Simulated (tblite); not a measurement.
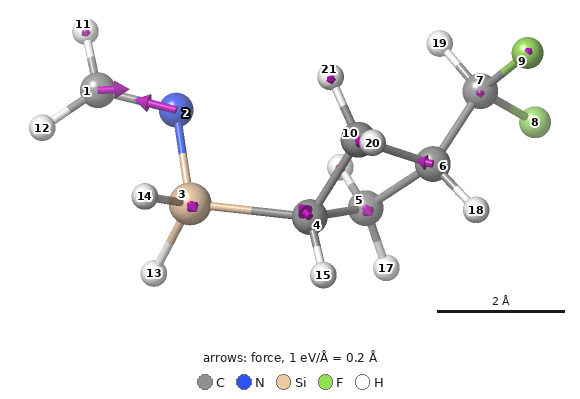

Starting geometry of C6H11F2NSi with the computed forces as purple arrows. Style: ball-and-stick. Shown at a tilt.

Level of theory: GFN2-xTB geometry optimisation, gas phase in tblite 0.8.0. 

What follows when this structure is relaxed?

Answer. It isn't relaxed: the largest force vector, on the N atom, is 3.51 eV/Å. The final displacements have little in common with the starting forces (cosine between the two patterns 0.09). The largest moves after the best rigid fit, 1.85 Å, are those of F and H atoms. By element the largest moves are F 1.85 Å, H 1.83 Å, C 1.21 Å, N 0.49 Å, Si 0.38 Å. Among the contacts that change: C–N 1.303 → 1.248 Å, H–Si 1.485 → 1.461 Å, C–C 1.563 → 1.542 Å, C–H 1.102 → 1.088 Å. Bond angles that change, for instance: C–N–Si 115.6° → 134.6°, N–Si–H 108.4° → 117.4°, N–Si–H 108.0° → 102.8°. Among other motions, torsion angles change about N–Si by about 55°, C–C by about 35°, C–C by about 35°. The energy falls by 11.6 kcal/mol in 205 geometry steps. Cost: 2 s on 1 thread of Arm Neoverse V1 (shared host).
